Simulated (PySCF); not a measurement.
NMR shielding calculation of C6H11F

The run: NMR shielding calculation of C6H11F. Method and program: GIAO PBE0/pcSseg-1 NMR shielding, non-relativistic, gas phase (PySCF 2.14.0).

The geometry comes from this level: GFN2-xTB, MD frame at 625 fs, 300 K. It belongs to a series of runs on one base structure; here: MD frame at 625 fs, 300 K. Figures and captions count atoms from 1; the log counts them from 0 in places.

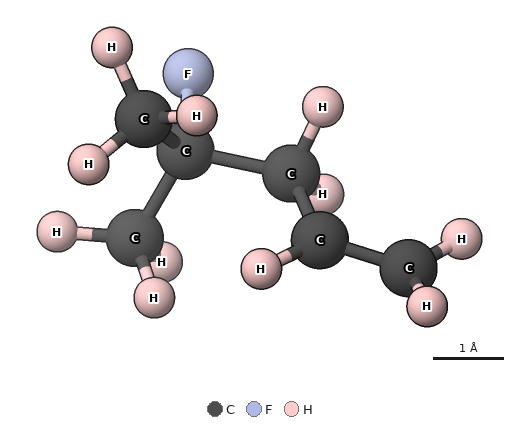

*The structure (ball-and-stick view, seen at a tilt).*

Bond lengths as drawn: C–C 1.34 to 1.56 Å, C–F 1.43 Å and C–H 1.04 to 1.12 Å.

Input file
```
{"job": {"kind": "nmr", "xc": "PBE0", "basis": "pcSseg-1", "pop": false}, "charge": 0, "multiplicity": 1}
C      2.169600    -2.028400     1.198900
C      1.245300    -1.108300     0.880700
C      0.502900    -1.104600    -0.410000
C     -0.618600    -0.048300    -0.639200
C     -1.766100    -0.318000     0.317000
C     -0.076000     1.337700    -0.389200
F     -0.895500    -0.198800    -2.033200
H      2.771100    -1.908900     2.044100
H      2.411400    -2.774800     0.468600
H      0.923200    -0.329500     1.591500
H      1.232000    -0.899200    -1.186200
H      0.148900    -2.106900    -0.614900
H     -2.173300    -1.280700     0.166500
H     -2.537200     0.482200     0.341800
H     -1.355400    -0.438600     1.347300
H     -0.097300     2.087500    -1.223200
H     -0.561700     1.863300     0.432400
H      0.992500     1.315100    -0.145800
```

The first line tells a small driver script what to run in PySCF; the rest is the geometry in Å.

Run on 1 CPU thread, shared host.

Command:
```bash
OMP_NUM_THREADS=1 python <driver script> task.json out
```

What the program printed
```
coarse grid: 14424 points
cycle   1  E = -334.5091131730  dE =  5.886e-01  |g| = 6.075e-01  |ddm| = 3.528e+00
cycle   2  E = -334.4753490797  dE =  3.376e-02  |g| = 7.958e-01  |ddm| = 1.052e+00
cycle   3  E = -334.5846329040  dE = -1.093e-01  |g| = 1.029e-01  |ddm| = 6.226e-01
cycle   4  E = -334.5866368074  dE = -2.004e-03  |g| = 3.209e-02  |ddm| = 1.007e-01
cycle   5  E = -334.5868413611  dE = -2.046e-04  |g| = 1.104e-02  |ddm| = 3.398e-02
cycle   6  E = -334.5868689636  dE = -2.760e-05  |g| = 3.318e-03  |ddm| = 1.016e-02
cycle   7  E = -334.5868716186  dE = -2.655e-06  |g| = 4.279e-04  |ddm| = 2.626e-03
final grid: 137944 points
cycle   8  E = -334.6375730758  dE = -6.303e-05  |g| = 9.151e-03  |ddm| = 3.879e-02
cycle   9  E = -334.6375637127  dE =  9.363e-06  |g| = 1.170e-02  |ddm| = 1.689e-02
cycle  10  E = -334.6375935313  dE = -2.982e-05  |g| = 1.711e-03  |ddm| = 9.432e-03
cycle  11  E = -334.6375940132  dE = -4.818e-07  |g| = 3.084e-04  |ddm| = 1.502e-03
cycle  12  E = -334.6375940273  dE = -1.412e-08  |g| = 1.526e-04  |ddm| = 2.694e-04
cycle  13  E = -334.6375940329  dE = -5.605e-09  |g| = 3.246e-05  |ddm| = 1.342e-04
cycle  14  E = -334.6375940331  dE = -2.469e-10  |g| = 6.211e-06  |ddm| = 3.331e-05
```

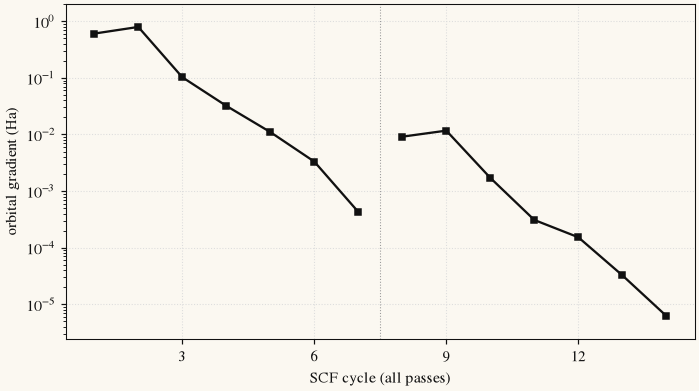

*Convergence of the self-consistent field: orbital gradient against the SCF cycle. The dotted line marks the change from a coarse to the final integration grid.*

The first 7 cycles use a coarse grid, the final grid takes over at cycle 8, and the field converges after 14 cycles in all.

```
converged SCF energy = -334.6375940331

GIAO shielding tensors (ppm)
atom      isotropic    diamagn.    paramagn.     s11        s22        s33       span
  0 C       62.771     253.007    -190.236    -62.450     83.311    167.451    229.900
  1 C       36.139     260.025    -223.886    -89.446     44.115    153.747    243.193
  2 C      137.506     249.181    -111.675    114.740    133.571    164.207     49.467
  3 C       89.608     242.059    -152.451     49.603     62.321    156.900    107.297
  4 C      157.118     250.009     -92.890    135.564    150.121    185.670     50.105
  5 C      160.181     250.368     -90.188    136.078    150.100    194.365     58.286
  6 F      327.927     475.094    -147.166    278.428    326.469    378.885    100.458
  7 H       26.433      30.200      -3.767     22.086     26.122     31.092      9.006
  8 H       26.136      30.639      -4.503     21.779     25.466     31.163      9.384
  9 H       25.469      33.015      -7.546     21.655     24.531     30.220      8.566
 10 H       29.051      32.937      -3.887     24.857     29.999     32.296      7.439
 11 H       29.116      32.733      -3.616     25.324     29.424     32.600      7.276
 12 H       30.977      30.723       0.254     27.069     28.698     37.164     10.095
 13 H       29.530      28.812       0.718     25.722     27.414     35.454      9.732
 14 H       29.686      30.880      -1.194     25.923     29.335     33.801      7.877
 15 H       28.967      29.070      -0.102     25.296     26.276     35.330     10.034
 16 H       30.514      31.588      -1.075     26.406     29.033     36.103      9.697
 17 H       29.933      32.082      -2.149     25.327     29.783     34.691      9.364
```

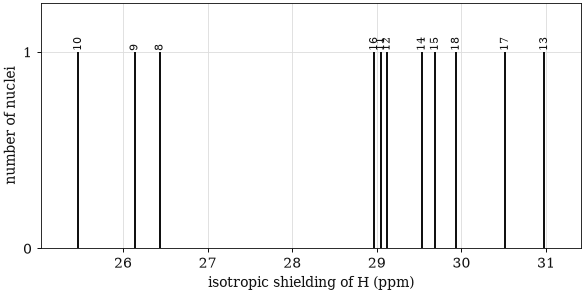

*Isotropic shieldings of the hydrogen nuclei in this fixed geometry, labelled by atom number; shielding grows to the right, so chemical shift grows to the left.*

The least shielded is H10 (25.5 ppm), the most shielded H13 (31.0 ppm).

Results in brief

| quantity | value |
| --- | --- |
| outcome | converged |
| total energy | −334.637594 hartree |
| HOMO | −7.39 eV |
| LUMO | −0.04 eV |
| dipole moment | 1.79 D |
| isotropic shielding, C | 36.1 to 160.2 ppm |
| isotropic shielding, F | 327.9 ppm |
| isotropic shielding, H | 25.5 to 31.0 ppm |
| wall time | 59 s |
| peak memory | 0.82 GiB |

Hardware: one thread of Intel Xeon at 2.5 GHz. The machine was shared with other jobs.
